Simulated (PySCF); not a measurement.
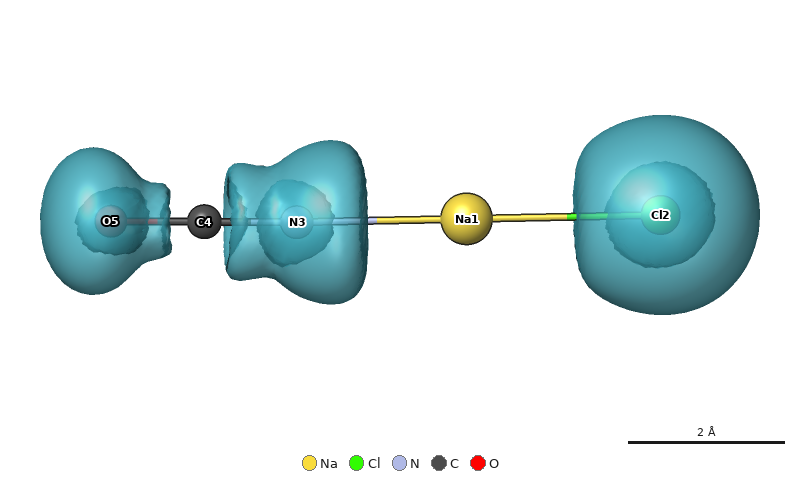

Figure 1: CClNNaO (charge −1). Isosurface of the electron localisation function at 0.75 (cyan), seen from one side. Only the valence region is drawn (cores and ρ < 0.01 e/Å³ removed).

Geometry: PBE0-D3(BJ)/def2-SVPD.

Method: wB97M-D3(BJ)/def2-TZVPD, SCF density, gas phase in PySCF 2.14.0.

```xyz
5

Na    0.8280   -0.0232    0.2492
Cl   -1.1508   -0.4193   -1.2286
N     2.5587    0.3167    1.5475
C     3.5148    0.4778    2.2420
O     4.4805    0.6405    2.9441
```

**What do the ELF domains correspond to?**

The surface consists of one region on N in which the atom's valence shell and bonds are merged, one region on O in which the atom's valence shell and bonds are merged and one region wrapped around Cl (its valence shell). Profiles from the grid: C–N (1.19 Å): the ELF peaks at about 0.85 between the atoms (a short, multiple covalent bond). C–O (1.21 Å): the ELF peaks at about 0.85 between the atoms: a short, multiple covalent bond.

Timing: the PySCF run behind this (5 atoms in its input) took 35 s of wall time on one thread of Arm Neoverse V2, with a peak memory of 0.64 GiB. The host was shared, so the time is rough.
